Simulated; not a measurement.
# Electron–phonon scattering in ZnSiMo in the AlB2 type

Wanted: the electron–phonon coupling λ, α²F(ω) and the phonon-limited resistivity of ZnSiMo in the AlB2 type, on meshes from cheap to dear.

Main program and level: unnamed code; DFT PBE, scalar-relativistic, plane waves, PAW.

The structure was built from a prototype and need not be the compound's stable phase.

### Step 1. The starting structure

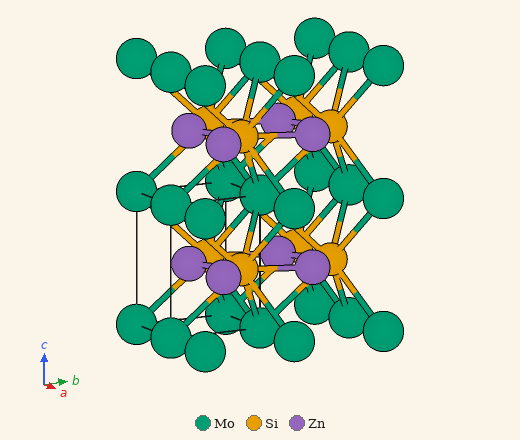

The starting structure, seen slightly off an axis (molybdenum teal, silicon orange, zinc purple). 2×2×2 cells are drawn. Bonds to atoms that aren't drawn are left out. Some periodic images of atoms are drawn too.

Coordinates:

```cif
data_structure
_symmetry_space_group_name_H-M 'P-6m2'
_symmetry_Int_Tables_number 187
_cell_length_a 3.8216
_cell_length_b 3.8216
_cell_length_c 4.0127
_cell_angle_alpha 90.000
_cell_angle_beta 90.000
_cell_angle_gamma 120.000
_cell_volume 50.75
loop_
_atom_site_label
_atom_site_type_symbol
_atom_site_symmetry_multiplicity
_atom_site_Wyckoff_symbol
_atom_site_fract_x
_atom_site_fract_y
_atom_site_fract_z
_atom_site_occupancy
Mo1 Mo 1 a 0.00000 0.00000 0.00000 1
Si1 Si 1 d 0.33333 0.66667 0.50000 1
Zn1 Zn 1 f 0.66667 0.33333 0.50000 1
```

### Step 2. Rough relaxation

Large forces or a large pressure at the start call for a first relaxation with loose thresholds.

input.yaml reads:

```yaml
crystal:
  lattice:
    - [3.82164, 0.0, 0.0]
    - [-1.91082, 3.30964, 0.0]
    - [0.0, 0.0, 4.01272]
  atoms:
    - { symbol: Mo, position: [0.0, 0.0, 0.0] }
    - { symbol: Si, position: [0.33333333, 0.66666667, 0.5] }
    - { symbol: Zn, position: [0.66666667, 0.33333333, 0.5] }
kpoints:
  mp_grid: { grid: [6, 6, 6] }
hamiltonian:
  xc: pbe
scf:
  occupations: { method: gaussian, width: 0.1 }
output:
  forces: true
  stress: true
  eigenvalues: true
relax:
  adjacent_minimum: "off"
  f_tol: 0.05
  max_steps: 80
  cell: { stress_tol: 0.5 }
```

The run is started by

```bash
dft run input.yaml --threads 4 --pin off --max-ram 10240MiB --backend cpu --events-out ev --progress --plain --runs-dir out
```

Numbers of over 12 decimals in the logs are rounded to 6 here.

The log of the run:

```text
The last accepted step is kept in <dir> (removed where the run ends without a failure and the disk answers)
Engine: dft, aarch64-unknown-linux-gnu
Pseudopotentials: kind: paw
Pseudopotential: Mo, paw, valence charge 14, recommended cutoff 420 eV (normal), Mo.paw
Pseudopotential: Si, paw, valence charge 4, recommended cutoff 420 eV (normal), Si.paw
Pseudopotential: Zn, paw, valence charge 12, recommended cutoff 420 eV (normal), Zn.paw
Functional definition: PBE
  parameter kappa = 0.804
  parameter beta = 0.066725
  exchange = pbe_x(kappa = kappa, mu = beta*pi^2/3)
  correlation = pbe_c(beta = beta)
Crystal: 3 atoms, lattice volume = 50.754 Å³
Basis set: ecut = 420 eV, 985 PW (Γ), exchange–correlation on 54×54×54 points (8 copies of the dense FFT grid, shifted against one another)
Bands: 19, of which v1, the nominal top of the filled ones, is band 15 counted from 1 (14 counted from 0)
Symmetry: 12 space group operations
Space group: P-6m2 (ITA 187), of the structure as read, at distance tolerance 3.7e-5 Å
k-points: 28 of 216 (time reversal used)
Non-local potential: Mo, projectors of the file, l = 0: 3, l = 1: 2, l = 2: 2, l = 3: 1
Non-local potential: Si, projectors of the file, l = 0: 2, l = 1: 2, l = 2: 2
Non-local potential: Zn, projectors of the file, l = 0: 2, l = 1: 2, l = 2: 3, l = 3: 1
PAW form: soft (Blöchl's): semilocal exchange-correlation on the pseudo side does not see the compensation charge
PAW one-centre angular grid: Mo, 590 points (default); XC on 64 Gauss nodes
PAW one-centre angular grid: Si, 110 points (default); XC on 64 Gauss nodes
PAW one-centre angular grid: Zn, 590 points (default); XC on 64 Gauss nodes
Initial density: superposition of atomic densities (neutral atoms: chi_scale 0, normalization atom), corrected by the library's trained network
Initial wavefunctions: pseudopotential atomic-orbital guess
Functional: x = pbe(κ = 0.804, μ = 0.219515), c = pbe(β = 0.066725)
SCF iter   1: F=—  HF=-8908.644933 eV  |F-HF|=—  |Δ(HF+E_count)|=         —  Δρ=4.15e-3  dr2=9.84e-3  ethr=1.77e-3  ⟨swp⟩=5.0  Hψ=2524  notcnv=0
preconditioner: auto → Kerker (q_TF=auto, 2.499 Å⁻¹)  [metal: Δε(μ)=0.060 eV  Ē_g=7.526 eV  σ=0.100 eV  W_gap=0.32  n_scr=20 (ndim 8)  ℏωp=24.4 eV  f_vac=0.000  D(μ)=2.93/eV (n_scr^D=22)]
SCF iter   2: F=—  HF=-8908.644407 eV  |F-HF|=—  |Δ(HF+E_count)|=   5.26e-4  Δρ=1.61e-3  dr2=6.43e-4  ethr=3.28e-5  ⟨swp⟩=2.0  Hψ=951  notcnv=0
SCF iter   3: F=—  HF=-8908.644546 eV  |F-HF|=—  |Δ(HF+E_count)|=   1.39e-4  Δρ=1.10e-3  dr2=2.66e-4  ethr=2.14e-6  ⟨swp⟩=2.1  Hψ=836  notcnv=0
SCF iter   4: F=—  HF=-8908.644634 eV  |F-HF|=—  |Δ(HF+E_count)|=   8.77e-5  Δρ=3.96e-4  dr2=5.71e-5  ethr=8.86e-7  ⟨swp⟩=2.3  Hψ=807  notcnv=0
SCF iter   5: F=—  HF=-8908.644607 eV  |F-HF|=—  |Δ(HF+E_count)|=   2.66e-5  Δρ=9.25e-5  dr2=3.31e-6  ethr=1.90e-7  ⟨swp⟩=2.0  Hψ=782  notcnv=0
SCF iter   6: F=—  HF=-8908.644608 eV  |F-HF|=—  |Δ(HF+E_count)|=   1.61e-7  Δρ=3.52e-5  dr2=6.37e-7  ethr=1.10e-8  ⟨swp⟩=2.6  Hψ=832  notcnv=0
SCF iter   7: F=-8908.644608 eV  HF=-8908.644608 eV  |F-HF|=2.00e-8  |Δ(HF+E_count)|=   6.68e-8  Δρ=8.83e-6  dr2=4.17e-8  ethr=3.33e-10  ⟨swp⟩=2.8  Hψ=2095  notcnv=0
SCF 1 converged in 7 iterations: F = -8908.644608 eV  dr2 = 4.17e-8
  greatest PAW one-centre occupation: 0.998 electrons in one spin orbital (limit 2), on the Mo atom at site 0 (counted from 0), in its partial waves of l = 0
relax step   1: F+E_penalty+E_count = -8908.64460758 eV  Δ(F+E_penalty+E_count) = +0.000e0 eV  max|allowed force component| = 5.551e-17 eV/Å  Δτ_max = 0.0000 Å  P = -9.165 GPa  Ω = 50.754 Å³  (7 SCF iters, dr2 threshold 1.00e-7 eV, accepted)
Crystal: 3 atoms, lattice volume = 48.415 Å³
Basis set: ecut = 420 eV, 913 PW (Γ), exchange–correlation on 54×54×54 points (8 copies of the dense FFT grid, shifted against one another)
Initial density: handed on by an earlier stage of this run
Initial wavefunctions: those handed on with the density
iter 1 solved again at ethr=4.03e-5 eV; its pass at ethr=3.10e-3 eV (dr2=1.21e-2 eV) is discarded
SCF iter   1: F=—  HF=-8909.063432 eV  |F-HF|=—  |Δ(HF+E_count)|=         —  Δρ=5.84e-3  dr2=1.18e-2  ethr=4.03e-5  ⟨swp⟩=1.3  Hψ=3716  notcnv=0
preconditioner: auto → Kerker (q_TF=auto, 2.519 Å⁻¹)  [metal: Δε(μ)=0.055 eV  Ē_g=7.770 eV  σ=0.100 eV  W_gap=0.29  n_scr=20 (ndim 8)  ℏωp=25.0 eV  f_vac=0.000  D(μ)=2.27/eV (n_scr^D=20)]
SCF iter   2: F=—  HF=-8909.061315 eV  |F-HF|=—  |Δ(HF+E_count)|=   2.12e-3  Δρ=2.74e-3  dr2=2.07e-3  ethr=3.92e-5  ⟨swp⟩=2.6  Hψ=930  notcnv=0
SCF iter   3: F=—  HF=-8909.061203 eV  |F-HF|=—  |Δ(HF+E_count)|=   1.12e-4  Δρ=1.18e-3  dr2=5.40e-4  ethr=6.89e-6  ⟨swp⟩=2.0  Hψ=689  notcnv=0
SCF iter   4: F=—  HF=-8909.061109 eV  |F-HF|=—  |Δ(HF+E_count)|=   9.39e-5  Δρ=6.68e-4  dr2=1.09e-4  ethr=1.80e-6  ⟨swp⟩=2.2  Hψ=896  notcnv=0
SCF iter   5: F=—  HF=-8909.061077 eV  |F-HF|=—  |Δ(HF+E_count)|=   3.21e-5  Δρ=1.96e-4  dr2=1.12e-5  ethr=3.64e-7  ⟨swp⟩=2.1  Hψ=820  notcnv=0
SCF iter   6: F=—  HF=-8909.061078 eV  |F-HF|=—  |Δ(HF+E_count)|=   1.01e-6  Δρ=4.47e-5  dr2=6.84e-7  ethr=3.73e-8  ⟨swp⟩=2.6  Hψ=948  notcnv=0
SCF iter   7: F=-8909.061078 eV  HF=-8909.061078 eV  |F-HF|=4.09e-9  |Δ(HF+E_count)|=   1.09e-7  Δρ=1.21e-5  dr2=6.24e-8  ethr=1.00e-9  ⟨swp⟩=6.9  Hψ=2761  notcnv=0
SCF 2 converged in 7 iterations: F = -8909.061078 eV  dr2 = 6.24e-8
relax step   2: F+E_penalty+E_count = -8909.06107809 eV  Δ(F+E_penalty+E_count) = -4.165e-1 eV  max|allowed force component| = 3.577e-16 eV/Å  Δτ_max = 0.0000 Å  P = -6.680 GPa  Ω = 48.415 Å³  energy of the carried Pulay correction = +9.103e-4 eV  (7 SCF iters, dr2 threshold 3.00e-7 eV, accepted)
Crystal: 3 atoms, lattice volume = 46.596 Å³
Basis set: ecut = 420 eV, 901 PW (Γ), exchange–correlation on 54×54×54 points (8 copies of the dense FFT grid, shifted against one another)
iter 1 solved again at ethr=6.25e-5 eV; its pass at ethr=3.10e-3 eV (dr2=1.87e-2 eV) is discarded
SCF iter   1: F=—  HF=-8909.443664 eV  |F-HF|=—  |Δ(HF+E_count)|=         —  Δρ=7.48e-3  dr2=1.85e-2  ethr=6.25e-5  ⟨swp⟩=2.0  Hψ=4158  notcnv=0
preconditioner: auto → none  [metal: Δε(μ)=0.012 eV  Ē_g=7.954 eV  σ=0.100 eV  W_gap=0.07  n_scr=8 (ndim 8)  ℏωp=25.5 eV  f_vac=0.000  D(μ)=3.88/eV (n_scr^D=46)]
SCF iter   2: F=—  HF=-8909.440945 eV  |F-HF|=—  |Δ(HF+E_count)|=   2.72e-3  Δρ=2.41e-3  dr2=1.72e-3  ethr=6.16e-5  ⟨swp⟩=2.5  Hψ=952  notcnv=0
SCF iter   3: F=—  HF=-8909.440608 eV  |F-HF|=—  |Δ(HF+E_count)|=   3.37e-4  Δρ=1.24e-3  dr2=3.90e-4  ethr=5.73e-6  ⟨swp⟩=2.4  Hψ=952  notcnv=0
SCF iter   4: F=—  HF=-8909.440598 eV  |F-HF|=—  |Δ(HF+E_count)|=   1.01e-5  Δρ=4.16e-4  dr2=3.81e-5  ethr=1.30e-6  ⟨swp⟩=2.2  Hψ=780  notcnv=0
SCF iter   5: F=—  HF=-8909.440585 eV  |F-HF|=—  |Δ(HF+E_count)|=   1.28e-5  Δρ=8.44e-5  dr2=1.31e-6  ethr=1.27e-7  ⟨swp⟩=2.3  Hψ=936  notcnv=0
SCF iter   6: F=-8909.440586 eV  HF=-8909.440586 eV  |F-HF|=2.59e-8  |Δ(HF+E_count)|=   3.16e-7  Δρ=1.38e-5  dr2=4.47e-8  ethr=1.00e-9  ⟨swp⟩=8.3  Hψ=3167  notcnv=0
SCF 3 converged in 6 iterations: F = -8909.440586 eV  dr2 = 4.47e-8
relax step   3: F+E_penalty+E_count = -8909.44058563 eV  Δ(F+E_penalty+E_count) = -3.795e-1 eV  max|allowed force component| = 2.560e-16 eV/Å  Δτ_max = 0.0000 Å  P = -4.783 GPa  Ω = 46.596 Å³  energy of the carried Pulay correction = +1.643e-3 eV  (6 SCF iters, dr2 threshold 3.00e-7 eV, accepted)
[... from here on, the SCF cycles and remarks between the steps are left out ...]
relax step   4: F+E_penalty+E_count = -8909.79283841 eV  Δ(F+E_penalty+E_count) = -3.523e-1 eV  max|allowed force component| = 2.344e-16 eV/Å  Δτ_max = 0.0000 Å  P = -2.876 GPa  Ω = 44.918 Å³  energy of the carried Pulay correction = +2.344e-3 eV  (6 SCF iters, dr2 threshold 3.00e-7 eV, accepted)
relax step   5: F+E_penalty+E_count = -8910.05635807 eV  Δ(F+E_penalty+E_count) = -2.635e-1 eV  max|allowed force component| = 8.635e-17 eV/Å  Δτ_max = 0.0000 Å  P = -0.728 GPa  Ω = 43.479 Å³  energy of the carried Pulay correction = +2.961e-3 eV  (6 SCF iters, dr2 threshold 3.00e-7 eV, accepted)
relax step   6: F+E_penalty+E_count = -8910.28502772 eV  Δ(F+E_penalty+E_count) = -2.287e-1 eV  max|allowed force component| = 2.529e-16 eV/Å  Δτ_max = 0.0000 Å  P = +0.287 GPa  Ω = 42.460 Å³  energy of the carried Pulay correction = +3.403e-3 eV  (6 SCF iters, dr2 threshold 3.00e-7 eV, accepted)
relax step   7: F+E_penalty+E_count = -8910.49686681 eV  Δ(F+E_penalty+E_count) = -2.118e-1 eV  max|allowed force component| = 1.033e-16 eV/Å  Δτ_max = 0.0000 Å  P = +2.271 GPa  Ω = 41.447 Å³  energy of the carried Pulay correction = +3.851e-3 eV  (7 SCF iters, dr2 threshold 3.00e-7 eV, accepted)
relax step   8: F+E_penalty+E_count = -8910.59912026 eV  Δ(F+E_penalty+E_count) = -1.023e-1 eV  max|allowed force component| = 9.869e-17 eV/Å  Δτ_max = 0.0000 Å  P = +6.993 GPa  Ω = 40.459 Å³  energy of the carried Pulay correction = +4.297e-3 eV  (6 SCF iters, dr2 threshold 3.00e-7 eV, accepted)
relax step   9: F+E_penalty+E_count = -8910.56179396 eV  Δ(F+E_penalty+E_count) = +3.733e-2 eV  max|allowed force component| = 7.401e-17 eV/Å  Δτ_max = 0.0000 Å  P = -8.584 GPa  Ω = 44.409 Å³  energy of the carried Pulay correction = +2.461e-3 eV  (6 SCF iters, dr2 threshold 3.00e-7 eV, rejected (line search))
relax step  10: F+E_penalty+E_count = -8910.62987727 eV  Δ(F+E_penalty+E_count) = -3.076e-2 eV  max|allowed force component| = 4.626e-17 eV/Å  Δτ_max = 0.0000 Å  P = -0.684 GPa  Ω = 42.167 Å³  energy of the carried Pulay correction = +3.483e-3 eV  (7 SCF iters, accepted)
relax step  11: F+E_penalty+E_count = -8910.63047416 eV  Δ(F+E_penalty+E_count) = -5.969e-4 eV  max|allowed force component| = 8.172e-17 eV/Å  Δτ_max = 0.0000 Å  P = -0.055 GPa  Ω = 42.000 Å³  energy of the carried Pulay correction = +3.562e-3 eV  (6 SCF iters, dr2 threshold 3.00e-7 eV, accepted)
Basis set: ecut = 420 eV, 795 PW (Γ), exchange–correlation on 60×60×36 points (8 copies of the dense FFT grid, shifted against one another)
Initial wavefunctions: pseudopotential atomic-orbital guess (no wavefunctions were taken with the density)
iter 1 solved again at ethr=1.36e-7 eV; its pass at ethr=3.10e-3 eV (dr2=4.08e-5 eV) is discarded
SCF iter   1: F=—  HF=-8910.636538 eV  |F-HF|=—  |Δ(HF+E_count)|=         —  Δρ=1.55e-3  dr2=3.13e-5  ethr=1.36e-7  ⟨swp⟩=2.8  Hψ=3856  notcnv=0
preconditioner: auto → none  [metal: Δε(μ)=0.079 eV  Ē_g=8.269 eV  σ=0.100 eV  W_gap=0.42  n_scr=8 (ndim 8)  ℏωp=26.9 eV  f_vac=0.000  D(μ)=2.02/eV (n_scr^D=26)]
SCF iter   2: F=—  HF=-8910.637441 eV  |F-HF|=—  |Δ(HF+E_count)|=   9.03e-4  Δρ=8.17e-4  dr2=2.17e-5  ethr=1.04e-7  ⟨swp⟩=2.0  Hψ=787  notcnv=0
SCF iter   3: F=—  HF=-8910.637706 eV  |F-HF|=—  |Δ(HF+E_count)|=   2.65e-4  Δρ=3.18e-4  dr2=1.92e-6  ethr=7.24e-8  ⟨swp⟩=2.0  Hψ=712  notcnv=0
SCF iter   4: F=—  HF=-8910.637755 eV  |F-HF|=—  |Δ(HF+E_count)|=   4.92e-5  Δρ=1.84e-5  dr2=5.38e-8  ethr=6.41e-9  ⟨swp⟩=2.0  Hψ=839  notcnv=0
SCF iter   5: F=—  HF=-8910.637756 eV  |F-HF|=—  |Δ(HF+E_count)|=   1.16e-7  Δρ=5.89e-6  dr2=3.08e-9  ethr=1.79e-10  ⟨swp⟩=2.2  Hψ=711  notcnv=0
SCF iter   6: F=-8910.637756 eV  HF=-8910.637756 eV  |F-HF|=3.27e-11  |Δ(HF+E_count)|=   1.25e-8  Δρ=4.60e-7  dr2=5.08e-11  ethr=1.00e-11  ⟨swp⟩=4.0  Hψ=1777  notcnv=0
SCF 12 converged in 6 iterations: F = -8910.637756 eV  dr2 = 5.08e-11
relax step  12: F+E_penalty+E_count = -8910.63775555 eV  Δ(F+E_penalty+E_count) = -7.281e-3 eV  max|allowed force component| = 1.311e-16 eV/Å  Δτ_max = 0.0000 Å  P = +0.237 GPa  Ω = 42.000 Å³  stress off target by 3.48e-1 GPa  SCF on the basis re-selected at this cell (its energy is not comparable with the rows above)  (6 SCF iters)
basis re-selected at this cell: Δ(F+E_penalty+E_count) = -7.281e-3 eV, ΔP = +0.292 GPa vs the last step (what re-selecting the basis moved, of the pressure what is left beyond the Pulay correction that the steps carried, after the strain that the cell walked since its last selection, with what the two solves' SCF thresholds leave and, on support functions, any second-order correction that the steps lacked; it is no measure of the basis error at this ecutwfc). The dense FFT grid was sized anew with the basis: this SCF ran on 30×30×18 points, the steps before it on 27×27×27, so part of this shift can come from that change (see relax.cell in the input reference). [rest of the remark cut]
SCF converged after 6 iterations
Free energy (F): -8910.637756 eV
Harris-Foulkes:  -8910.637756 eV  (|F-HF|=3.27e-11)
Internal energy: -8910.627634 eV  (E = F + TS)
E sigma→0 (E₀):  -8910.632695 eV
Entropy (-TS):   -0.010122 eV (-3.374 meV/atom)
Fermi energy:    15.973160 eV
--- Per-component energies (eV) ---
  E_band       = 13.375805
  E_kinetic    = 617.321596
  E_local      = -2623.211651  (includes V_loc(G=0)·N_el)
  E_nonlocal   = 777.043652
  E_hartree    = 1054.416282
  E_xc         = -378.892286
  E_vxc        = -331.878752  (∫ρ·V_xc dr)
  E_paw        = -5536.945864  (= ΣΔE_a)
  E_vpaw       = -534.731553  (= ΣTr[D̂ρ^β])
  E_aug_tail   = -0.000329  (compensation charges beyond the density's cutoff)
  E_ewald      = -2820.359033
  E_smearing   = -0.010122  (= −TS)
  E_closure    = -0.000000  (closes the sum)
  Σ components = -8910.637756   (vs F -8910.637756, Δ=0.00e0)
--- Forces (eV/Å), atoms counted from 1 ---
  atom   1  Mo    -0.00000000    -0.00000000     0.00000000
  atom   2  Si    -0.00000000    -0.00000000     0.00000000
  atom   3  Zn    -0.00000000    -0.00000000     0.00000000
  max |Σ_I F_I| component: 2.73e-16 eV/Å
--- Stress (GPa, compression-positive) ---
        0.348272      -0.000000      -0.000000
        0.000000       0.348272      -0.000000
       -0.000000      -0.000000       0.013555
  P = ⅓ Tr σ = 0.2367 GPa (2.367 kbar)
--- Band table (eV; the first three rows and the last of 28) ---
  k-point 0: bands = [... 11 lower, 11.2423, 12.1072, 14.1953, 17.0940, 17.0940, 17.6383, 17.6383, 20.2974]
  k-point 1: bands = [... 11 lower, 11.8220, 13.1204, 14.6721, 15.0036, 15.0036, 19.0587, 19.6199, 19.6199]
  k-point 2: bands = [... 11 lower, 13.1734, 13.1734, 13.4502, 13.4502, 16.0320, 18.3666, 18.4624, 18.4624]
  k-point 27: bands = [... 11 lower, 11.1948, 13.4385, 13.8182, 15.9101, 16.3716, 16.9084, 17.2807, 17.9424]
--- Relaxed structure (11 steps of the walk, 10 accepted, 1 SCFs on fresh bases) ---
  F+E_penalty+E_count = -8910.63775555 eV   max|allowed force component| = 1.311e-16 eV/Å   (the final SCF, on the basis selected at the relaxed cell)
  cell:  # Å, volume = 42.0003 Å³
    - [4.281569, 0, 0.0]
    - [-2.140784, 3.707947, 0.0]
    - [0.0, 0.0, 2.645551]
  atoms:
    - { symbol: Mo, position: [0, 0, 0.0] }
    - { symbol: Si, position: [0.333333, 0.666667, 0.500000] }
    - { symbol: Zn, position: [0.666667, 0.333333, 0.500000] }
```

The job ended after 12 s (4 threads of Arm Neoverse V2, shared host; peak memory 0.39 GiB).

Relaxation path:

| step | energy less that of the first step (eV) | largest force component (eV/Å) | pressure (GPa) | volume (Å³) |
| --- | --- | --- | --- | --- |
| 1 | 0.0000 | 0.0000 | -9.17 | 50.75 |
| 2 | -0.4165 | 0.0000 | -6.68 | 48.41 |
| 3 | -0.7960 | 0.0000 | -4.78 | 46.60 |
| 4 | -1.1482 | 0.0000 | -2.88 | 44.92 |
| 5 | -1.4117 | 0.0000 | -0.73 | 43.48 |
| 6 | -1.6404 | 0.0000 | 0.29 | 42.46 |
| 7 | -1.8523 | 0.0000 | 2.27 | 41.45 |
| 8 | -1.9545 | 0.0000 | 6.99 | 40.46 |
| 9 | -1.9172 | 0.0000 | -8.58 | 44.41 |
| 10 | -1.9853 | 0.0000 | -0.68 | 42.17 |
| 11 | -1.9859 | 0.0000 | -0.06 | 42.00 |
| 12* | -1.9931 | 0.0000 | 0.24 | 42.00 |

Relaxation steps marked * repeat the geometry before them on a plane-wave basis chosen anew for their cell, so energy and pressure can jump there. Relaxation step 9 was tried and not accepted.

Forces are held to the 12 operations that the run works with; a distortion that breaks them can't arise in this run.

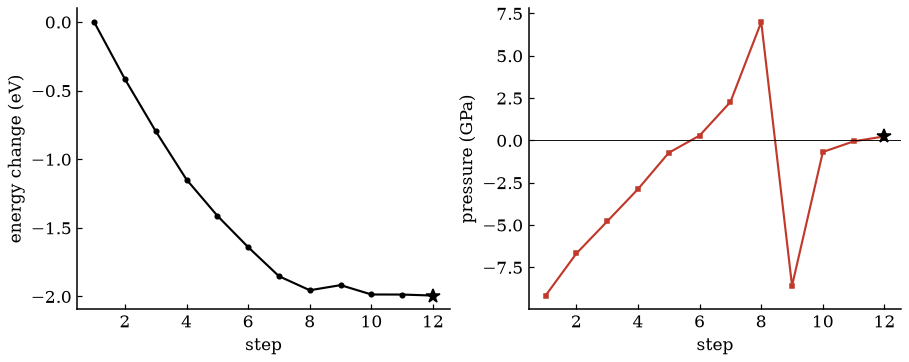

Energy and pressure along the relaxation. Stars mark steps on a basis chosen anew.

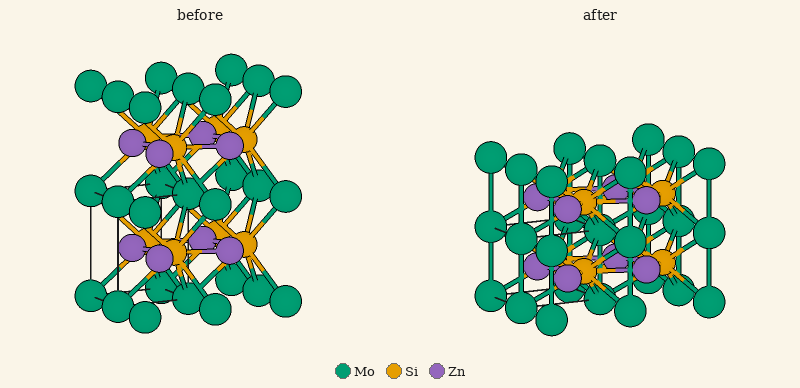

Before and after, at one scale. Bonds to atoms that aren't drawn are left out.

```
     cell as run  before  after   change
           a (Å)   3.822  4.282  +12.0 %
           b (Å)   3.822  4.282  +12.0 %
           c (Å)   4.013  2.646  -34.1 %
volume (Å³/atom)   16.92  14.00  -17.2 %
```

Final coordinates:

```xyz
3
Lattice="4.2816 0.0000 0.0000 -2.1408 3.7079 0.0000 0.0000 0.0000 2.6456" Properties=species:S:1:pos:R:3 pbc="T T T"
Mo    0.0000    0.0000    0.0000
Si    0.0000    2.4720    1.3228
Zn    2.1408    1.2360    1.3228
```

Numbers from this step:

- pressure: 0.2367 GPa
- volume per atom: 14.00 Å³
- metallic on mesh: yes
- gap on the k-mesh: 0 eV

The largest force is now zero by symmetry and the largest stress component 0.35 GPa.

### Step 3. Relaxing cell and atoms

The structure is brought to rest under this functional.

input.yaml, the sections that differ from step 2:

```yaml
crystal:
  lattice:
    - [4.2815687358, 0.0, 0.0]
    - [-2.1407843679, 3.7079472932, 0.0]
    - [0.0, 0.0, 2.6455509893]
  atoms:
    - { symbol: Mo, position: [0.0, 0.0, 0.0] }
    - { symbol: Si, position: [0.3333333333, 0.6666666667, 0.5] }
    - { symbol: Zn, position: [0.6666666667, 0.3333333333, 0.5] }
kpoints:
  mp_grid: { grid: [9, 9, 12] }
relax:
  adjacent_minimum: "off"
  f_tol: 0.005
  max_steps: 80
  cell: { stress_tol: 0.05 }
# hamiltonian, scf, output: as in step 2
```

The log of the run:

```text
[the first part of the log is left out]
  E_vxc        = -331.836539  (∫ρ·V_xc dr)
  E_paw        = -5536.926618  (= ΣΔE_a)
  E_vpaw       = -534.694225  (= ΣTr[D̂ρ^β])
  E_aug_tail   = -0.000327  (compensation charges beyond the density's cutoff)
  E_ewald      = -2818.847883
  E_smearing   = -0.008962  (= −TS)
  E_closure    = -0.000000  (closes the sum)
  Σ components = -8910.656350   (vs F -8910.656350, Δ=0.00e0)
[...]
--- Stress (GPa, compression-positive) ---
        0.000861       0.000000       0.000000
        0.000000       0.000861       0.000000
        0.000000       0.000000       0.000125
  P = ⅓ Tr σ = 0.0006 GPa (0.006 kbar)
--- Band table (eV; the first three rows and the last of 84) ---
[...]
--- Relaxed structure (4 steps of the walk, 4 accepted, 1 SCFs on fresh bases) ---
[...]
cell:  # Å, volume = 42.0602 Å³
    - [4.285149, 0, 0.0]
    - [-2.142574, 3.711048, 0.0]
    - [0.0, 0.0, 2.644900]
  atoms:
    - { symbol: Mo, position: [0, 0, 0.0] }
    - { symbol: Si, position: [0.333333, 0.666667, 0.500000] }
    - { symbol: Zn, position: [0.666667, 0.333333, 0.500000] }
```

Run time: 10 s. Hardware: 4 threads; peak memory 0.44 GiB; 38 s of CPU time.

Little changed from the start: no atom moved by 0.005 Å and no cell edge by 0.1 %.

This step gave:

```yaml
pressure: 6.16e-4 GPa
volume_per_atom: 14.02 Å³
```

The largest force is now zero by symmetry and the largest stress component 8.6e-4 GPa.

(Continued in part 2 of 4.)

[Logs are printed without paths, hosts, clocks, repeated set-up lines and the standing remarks that a program may print on its own settings, such as how far it seeks lower states.]

[Hosts, paths, dates, database ids (printed as entryN), source tags and the programs' standing remarks are cut or masked in the printed files.]
